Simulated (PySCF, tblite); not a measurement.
# C₆H₁₀GeSe: geometry, infrared bands and NMR shifts

What infrared bands and NMR shifts should C₆H₁₀GeSe (`C#C/C=[CH]\[Ge@H]([SeH])[CH2]C`) show?

Programs: tblite 0.8.0 and PySCF 2.14.0, with density-fitted response routines of our own. Each step states its level of theory. These are calculated values for one molecule in the gas phase, unless marked as measured. Atoms count from 0, in the outputs and in this text.

**1. The molecule as given**

18 atoms, charge 0, multiplicity 1; geometry from: force field or distance geometry start.

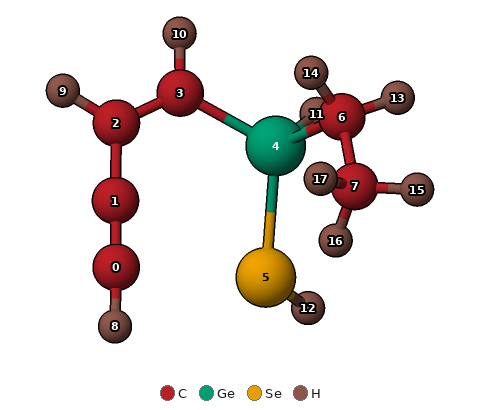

The starting geometry (carbon red, germanium teal, selenium amber, hydrogen brown), atoms numbered.

**2. Optimising the geometry with GFN2-xTB**

The job: settings as JSON, then the geometry in Å.

```
{"job": {"kind": "relax", "xc": "GFN2-xTB", "basis": "xTB"}, "charge": 0, "multiplicity": 1}
C     -2.116200     0.539300     1.966100
C     -2.271300     0.483800     0.761000
C     -2.429800     0.379200    -0.649200
C     -1.484700    -0.156600    -1.358800
Ge     0.142700    -0.860000    -0.643200
Se    -0.004000    -1.620400     1.549900
C      1.635700     0.372700    -0.944700
C      2.142500     0.873500     0.400600
H     -2.008100     0.599400     3.038700
H     -3.351700     0.760900    -1.103700
H     -1.630800    -0.233600    -2.438800
H      0.461100    -2.123500    -1.527800
H      0.398100    -3.095300     1.739900
H      2.462300    -0.153300    -1.448000
H      1.247200     1.241200    -1.517700
H      3.256800     0.799100     0.390100
H      1.733900     0.291000     1.255200
H      1.807500     1.908800     0.518700
```

Launch:

```sh
OMP_NUM_THREADS=1 python probes_run.py task.json out
```

This one command runs all jobs of the session in turn.

The log of the run:

```text
step      E/eV     max force
  0    -623.85857    2.497
  1    -624.02583    1.970
  2    -624.13284    2.708
  3    -624.18306    2.060
  4    -624.24243    0.622
  5    -624.27657    0.439
  6    -624.32451    0.665
  7    -624.34171    0.380
  8    -624.35529    0.267
  9    -624.36734    0.325
 10    -624.38280    0.402
 11    -624.39827    0.355
 12    -624.41303    0.339
 13    -624.42586    0.286
 14    -624.43661    0.297
 15    -624.44617    0.276
 16    -624.45409    0.271
 17    -624.45977    0.174
 18    -624.46445    0.203
 19    -624.46875    0.203
 20    -624.47326    0.203
 21    -624.47789    0.190
 22    -624.48180    0.146
 23    -624.48473    0.127
 24    -624.48720    0.163
 25    -624.49007    0.165
 26    -624.49349    0.145
 27    -624.49676    0.157
 28    -624.49944    0.132
 29    -624.50212    0.146
 30    -624.50538    0.157
 31    -624.50920    0.158
 32    -624.51376    0.186
 33    -624.51949    0.197
 34    -624.52666    0.250
 35    -624.53462    0.251
 36    -624.54179    0.218
 37    -624.54752    0.187
 38    -624.55103    0.186
 39    -624.55226    0.256
 40    -624.55658    0.156
 41    -624.55899    0.103
 42    -624.56322    0.132
 43    -624.56670    0.153
 44    -624.57057    0.164
 45    -624.57362    0.162
 46    -624.57727    0.132
 47    -624.58027    0.146
 48    -624.58384    0.138
 49    -624.58633    0.117
 50    -624.58832    0.088
 51    -624.59033    0.107
 52    -624.59245    0.139
 53    -624.59410    0.145
 54    -624.59576    0.089
 55    -624.59707    0.081
 56    -624.59811    0.071
 57    -624.59938    0.072
 58    -624.60032    0.067
 59    -624.60108    0.066
 60    -624.60187    0.070
 61    -624.60295    0.069
 62    -624.60411    0.062
 63    -624.60498    0.065
 64    -624.60554    0.055
 65    -624.60604    0.054
 66    -624.60662    0.046
 67    -624.60719    0.057
 68    -624.60767    0.049
 69    -624.60813    0.055
 70    -624.60885    0.061
 71    -624.61000    0.073
 72    -624.61142    0.078
 73    -624.61265    0.072
 74    -624.61345    0.065
 75    -624.61407    0.059
 76    -624.61488    0.057
 77    -624.61581    0.073
 78    -624.61659    0.064
 79    -624.61709    0.048
 80    -624.61741    0.047
 81    -624.61774    0.037
 82    -624.61812    0.046
 83    -624.61836    0.035
 84    -624.61854    0.034
 85    -624.61875    0.034
 86    -624.61900    0.050
 87    -624.61931    0.061
 88    -624.61961    0.052
 89    -624.61988    0.060
 90    -624.62016    0.059
 91    -624.62052    0.059
 92    -624.62095    0.071
 93    -624.62134    0.052
 94    -624.62162    0.037
 95    -624.62186    0.039
 96    -624.62221    0.057
 97    -624.62274    0.077
 98    -624.62336    0.061
 99    -624.62388    0.059
100    -624.62429    0.053
101    -624.62473    0.067
102    -624.62527    0.078
103    -624.62578    0.061
104    -624.62610    0.038
105    -624.62636    0.047
106    -624.62668    0.048
107    -624.62709    0.139
108    -624.62755    0.044
109    -624.62790    0.031
110    -624.62801    0.028
111    -624.62817    0.035
112    -624.62851    0.045
113    -624.62895    0.080
114    -624.62952    0.063
115    -624.63013    0.077
116    -624.63073    0.058
117    -624.63131    0.058
118    -624.63186    0.062
119    -624.63236    0.055
120    -624.63279    0.072
121    -624.63322    0.055
122    -624.63375    0.053
123    -624.63452    0.074
124    -624.63541    0.080
125    -624.63638    0.062
126    -624.63705    0.050
127    -624.63757    0.042
128    -624.63808    0.060
129    -624.63864    0.077
130    -624.63933    0.063
131    -624.64004    0.045
132    -624.64040    0.040
133    -624.64106    0.058
134    -624.64183    0.054
135    -624.64258    0.070
136    -624.64318    0.067
137    -624.64367    0.105
138    -624.64433    0.061
139    -624.64494    0.036
140    -624.64517    0.028
141    -624.64533    0.032
142    -624.64546    0.030
143    -624.64564    0.028
144    -624.64583    0.022
145    -624.64596    0.021
146    -624.64602    0.011
147    -624.64604    0.009
```

Step by step: (not every step is listed)

```tsv
step	energy from step 0 (eV)	largest force (eV/Å)
0	0.0000	2.4974
1	-0.1673	1.9705
2	-0.2743	2.7079
3	-0.3245	2.0600
4	-0.3839	0.6219
5	-0.4180	0.4393
6	-0.4659	0.6654
7	-0.4831	0.3795
8	-0.4967	0.2672
21	-0.6193	0.1899
34	-0.6681	0.2498
47	-0.7217	0.1461
60	-0.7433	0.0703
73	-0.7541	0.0719
86	-0.7604	0.0501
99	-0.7653	0.0591
112	-0.7699	0.0446
125	-0.7778	0.0618
138	-0.7858	0.0612
142	-0.7869	0.0301
143	-0.7871	0.0277
144	-0.7873	0.0222
145	-0.7874	0.0210
146	-0.7875	0.0114
147	-0.7875	0.0087
```

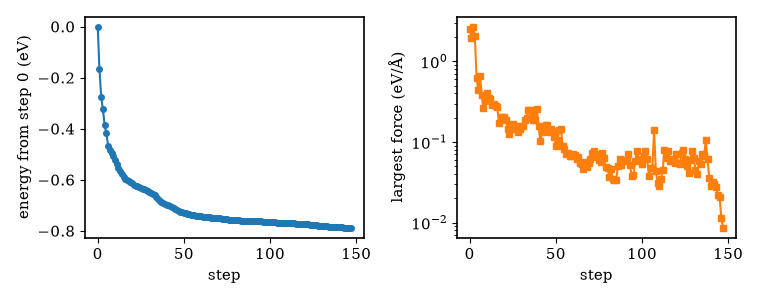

Energy and largest force along the relaxation.

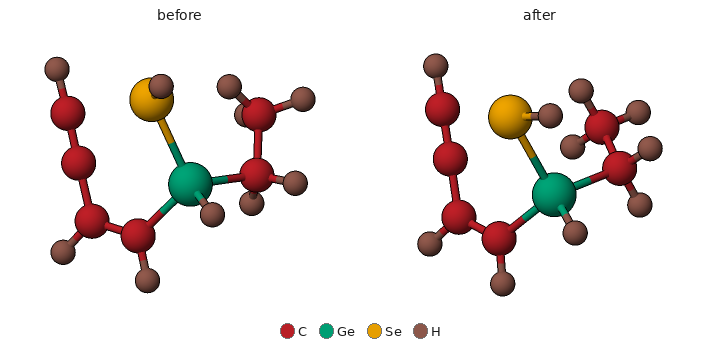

The geometry before (left) and after (right).

Close pairs (by a distance rule), those that changed most:

```tsv
bond	before (Å)	after (Å)	change (Å)
Se5–H12	1.540	1.439	-0.101
C3–Ge4	1.912	1.962	+0.050
Ge4–C6	1.959	2.005	+0.045
Ge4–H11	1.575	1.532	-0.043
Ge4–Se5	2.326	2.365	+0.039
C2–C3	1.298	1.334	+0.037
C0–H8	1.080	1.050	-0.030
C7–H15	1.117	1.089	-0.028
```

The next job starts from the end point, and lists it.

**3. Infrared spectrum with GFN2-xTB**

The job: settings as JSON, then the geometry in Å.

```
{"job": {"kind": "ir", "xc": "GFN2-xTB", "basis": "xTB"}, "charge": 0, "multiplicity": 1}
C     -1.772653     0.809996     2.053645
C     -1.990522     0.684344     0.877734
C     -2.257704     0.535434    -0.497269
C     -1.486455    -0.181097    -1.317244
Ge     0.154356    -1.123947    -0.798036
Se    -0.140027    -2.229358     1.272025
C      1.769191     0.060511    -0.708478
C      1.643547     1.115525     0.377084
H     -1.582666     0.917831     3.080342
H     -3.152088     1.038595    -0.852803
H     -1.766164    -0.256314    -2.359899
H      0.378037    -2.218587    -1.846614
H      0.821591    -3.252340     0.955970
H      2.645040    -0.563713    -0.526237
H      1.900115     0.530718    -1.682816
H      2.541873     1.729043     0.427151
H      1.495163     0.644897     1.348185
H      0.790607     1.764781     0.185603
```

The log of the run:

```text
mode    cm-1     km/mol
  1      36.4      0.20
  2      43.0      0.14
  3      70.9      1.21
  4      85.4      3.21
  5     102.7      1.31
  6     113.0      2.57
  7     122.3     10.82
  8     214.6      0.14
  9     236.7      1.89
 10     246.8      4.26
 11     252.6     13.76
 12     278.8     12.63
 13     404.7     20.75
 14     487.0     21.24
 15     519.7     18.41
 16     563.6     14.37
 17     589.7     12.06
 18     615.1     24.91
 19     623.6    239.80
 20     652.2    101.36
 21     702.1     28.46
 22     720.3    156.00
 23     753.2     30.23
 24     909.2      0.05
 25     953.3     20.81
 26     976.6      4.61
 27    1002.0      8.57
 28    1070.7      4.92
 29    1161.0      4.87
 30    1225.9      6.80
 31    1235.6     10.95
 32    1292.3      3.37
 33    1416.7      3.80
 34    1455.4      0.18
 35    1495.0      3.29
 36    1499.3      3.53
 37    1611.2     14.13
 38    1781.7    491.78
 39    2053.2    330.20
 40    2239.4      5.74
 41    2960.1     33.64
 42    2975.0     22.52
 43    2998.4     40.39
 44    3009.2     54.06
 45    3012.1     38.48
 46    3019.2     15.56
 47    3032.3     48.69
 48    3388.2      6.94
```

The strongest bands and the atoms that carry them (share of the mass-weighted mode):

```tsv
cm⁻¹	km/mol	atoms
624	239.8	H11 51 %, H8 27 %
652	101.4	H11 44 %, H8 39 %
720	156.0	H13 20 %, H14 18 %, H11 17 %, C6 11 %
1782	491.8	H11 99 %
2053	330.2	H12 99 %
2998	40.4	H9 89 %
3009	54.1	H16 47 %, H15 43 %
3032	48.7	H10 88 %
```

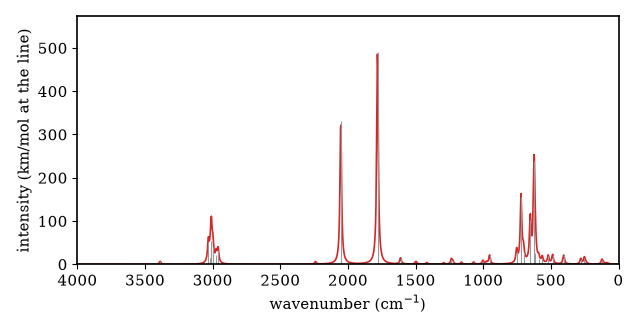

The infrared spectrum from these modes, unscaled. Lines are broadened to a width of 14 cm⁻¹ (Lorentzian).

**4. NMR shieldings: PBE0/pcSseg-1**

Settings changed since step 3:

```diff
@@ -1,2 +1,2 @@
-{"job": {"kind": "ir", "xc": "GFN2-xTB", "basis": "xTB"}, "charge": 0, "multiplicity": 1}
+{"job": {"kind": "nmr", "xc": "PBE0", "basis": "pcSseg-1"}, "charge": 0, "multiplicity": 1}
 C     -1.772653     0.809996     2.053645
```

Level: GIAO PBE0/pcSseg-1 NMR shielding, non-relativistic, gas phase.

The log of the run:

```text
coarse grid: 70552 points
cycle   1  E = -4711.7062462684  dE = -8.520e-01  |g| = 1.148e+00  |ddm| = 4.216e+00
cycle   2  E = -4711.6821665488  dE =  2.408e-02  |g| = 1.042e+00  |ddm| = 1.293e+00
cycle   3  E = -4711.8071063444  dE = -1.249e-01  |g| = 1.822e-01  |ddm| = 8.098e-01
cycle   4  E = -4711.8115296049  dE = -4.423e-03  |g| = 5.063e-02  |ddm| = 1.670e-01
cycle   5  E = -4711.8118975901  dE = -3.680e-04  |g| = 2.357e-02  |ddm| = 5.578e-02
cycle   6  E = -4711.8120412499  dE = -1.437e-04  |g| = 5.348e-03  |ddm| = 2.156e-02
cycle   7  E = -4711.8120477507  dE = -6.501e-06  |g| = 2.039e-03  |ddm| = 5.399e-03
final grid: 147080 points
cycle   8  E = -4711.8120634964  dE =  3.066e-06  |g| = 4.101e-03  |ddm| = 5.444e-03
cycle   9  E = -4711.8120488480  dE =  1.465e-05  |g| = 8.681e-03  |ddm| = 8.908e-03
cycle  10  E = -4711.8120676105  dE = -1.876e-05  |g| = 5.717e-04  |ddm| = 6.057e-03
cycle  11  E = -4711.8120676973  dE = -8.686e-08  |g| = 8.219e-05  |ddm| = 5.073e-04
cycle  12  E = -4711.8120676991  dE = -1.743e-09  |g| = 1.457e-05  |ddm| = 8.429e-05
cycle  13  E = -4711.8120676991  dE = -6.548e-11  |g| = 3.922e-06  |ddm| = 1.966e-05
converged SCF energy = -4711.8120676991

GIAO shielding tensors (ppm)
atom      isotropic    diamagn.    paramagn.     s11        s22        s33       span
  0 C       90.464     259.002    -168.538     31.666     47.303    192.424    160.758
  1 C       97.634     260.171    -162.537     -1.448      5.331    289.019    290.467
  2 C       51.724     255.579    -203.855    -65.283     63.762    156.693    221.976
  3 C       34.468     260.403    -225.935    -89.683     30.461    162.626    252.308
  4 Ge    1374.515    2754.261   -1379.746   1227.304   1431.168   1465.072    237.767
  5 Se    2237.704    3000.130    -762.426   2015.982   2046.249   2650.881    634.899
  6 C      163.853     251.294     -87.441    154.274    161.197    176.089     21.815
  7 C      175.663     248.648     -72.984    167.281    175.934    183.775     16.494
  8 H       28.739      34.506      -5.767     24.277     26.250     35.690     11.413
  9 H       24.982      27.090      -2.108     21.690     25.188     28.067      6.377
 10 H       24.751      31.002      -6.251     22.772     23.494     27.985      5.212
 11 H       26.294      28.877      -2.582     19.114     21.321     38.448     19.334
 12 H       31.714      30.683       1.031     20.736     25.688     48.717     27.981
 13 H       30.616      30.906      -0.290     25.884     28.475     37.490     11.607
 14 H       30.347      31.154      -0.807     25.314     28.098     37.628     12.313
 15 H       30.336      29.082       1.254     24.774     27.269     38.966     14.192
 16 H       29.784      32.037      -2.253     24.520     31.174     33.658      9.137
 17 H       30.406      32.434      -2.028     25.264     30.069     35.886     10.622
```

Wall time 1.8 min (1 thread of Arm Neoverse N1, shared host); peak memory 1.1 GiB.

Shifts follow as δ = σ(reference) − σ, with reference shieldings (ppm) from runs at the same level and on the same kind of geometry: 1H TMS 31.72, 13C TMS 186.9, 77Se Me2Se 1758, 73Ge GeMe4 1331. The references are single molecules in the gas phase. Atoms listed in one row are averaged.

```tsv
atoms	environment	σ (ppm)	δ (ppm)
C3	alkene CH	34.5	152.5
C2	alkene CH	51.7	135.2
C0	terminal alkyne carbon	90.5	96.5
C1	alkyne carbon	97.6	89.3
C6	sp3 CH2 bonded to Ge	163.9	23.1
C7	methyl carbon	175.7	11.3
H10	hydrogen on an alkene CH	24.75	6.97
H9	hydrogen on an alkene CH	24.98	6.74
H11	hydrogen on a germanium bonded to 2 C, Se	26.29	5.42
H8	hydrogen on a terminal alkyne carbon	28.74	2.98
H15, H16, H17	hydrogen on a methyl carbon	30.18	1.54
H14	hydrogen on an sp3 CH2 bonded to Ge	30.35	1.37
H13	hydrogen on an sp3 CH2 bonded to Ge	30.62	1.10
H12	hydrogen on a selenium bonded to Ge	31.71	0.00
Ge4	germanium bonded to 2 C, Se, H	1375	-44
Se5	selenium bonded to Ge, H	2238	-479
```

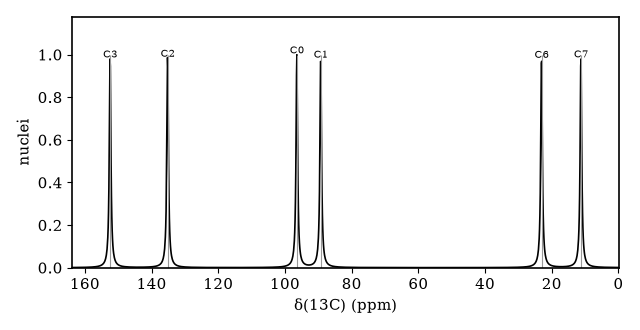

13C lines at the computed shifts, without couplings. Lines are broadened to a width of 0.56 ppm (Lorentzian).

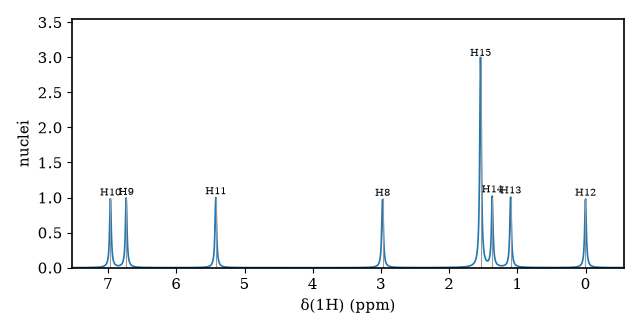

1H lines at the computed shifts, without couplings. Lines are broadened to a width of 0.03 ppm (Lorentzian).

The run also stored atomic charges by several schemes (e):

```tsv
atoms	Mulliken	IAO	Hirshfeld	ESP fit
C0	-0.31	-0.21	-0.08	-0.48
C1	0.18	-0.04	-0.04	0.21
C2	-0.05	-0.14	-0.03	-0.26
C3	-0.45	-0.37	-0.12	-0.10
Ge4	0.66	0.65	0.33	0.07
Se5	-0.35	-0.22	-0.11	-0.27
C6	-0.50	-0.48	-0.14	0.03
C7	-0.27	-0.41	-0.13	-0.24
```

Hirshfeld charges:

C0 -0.08; C1 -0.04; C2 -0.03; C3 -0.12; Ge4 0.33; Se5 -0.11; C6 -0.14; C7 -0.13; H8 0.10; H9 0.06; H10 0.05; H11 -0.08; H12 0.02; H13 0.04; H14 0.03; H15 0.04; H16 0.03; H17 0.03

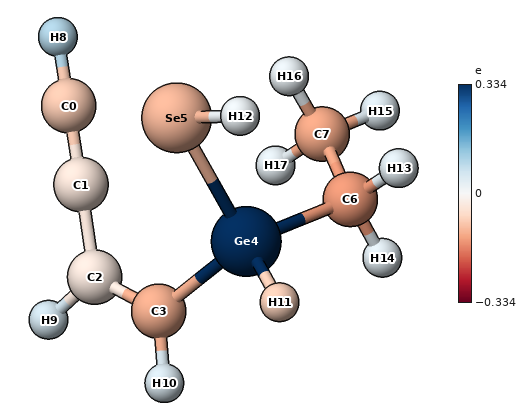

Hirshfeld charges, as colours on the atoms.

Mayer bond orders: C0–C1 2.42, C1–C2 1.11, C2–C3 1.80, C3–Ge4 0.86, Ge4–Se5 0.99, Ge4–C6 0.95, C6–C7 1.04.

**5. What came out**

| quantity | value |
| --- | --- |
| strongest single infrared mode (GFN2-xTB) | 1782 cm⁻¹, 492 km/mol |
| zero-point energy (GFN2-xTB) | 80.4 kcal/mol |
| 13C shifts against TMS (PBE0/pcSseg-1) | 152.5, 135.2, 96.5, 89.3, 23.1, 11.3 ppm |
| 1H shifts against TMS (PBE0/pcSseg-1, means over atoms taken as alike) | 6.97, 6.74, 5.42, 2.98, 1.54, 1.37, 1.10, 0.00 ppm |
| 73Ge shifts against GeMe4 (PBE0/pcSseg-1) | -44 ppm |
| 77Se shifts against Me2Se (PBE0/pcSseg-1) | -479 ppm |

**Reading.** Relaxing lowered the energy by 0.787 eV in 147 steps; the close pair that moved most is Se5–H12, from 1.540 to 1.439 Å. No mode is imaginary among the 48: a minimum at this level. The strongest single mode, at 1782 cm⁻¹, moves mainly H11. GFN2-xTB is a fitted tight-binding method: band positions and strengths are rough. Its intensities can rank the bands wrongly. At PBE0/pcSseg-1: The widest tensor belongs to Se5: span 635 ppm, with a paramagnetic part of -762 ppm. Spin-orbit coupling is left out, which matters for shieldings and couplings at and beside the heavy atoms.
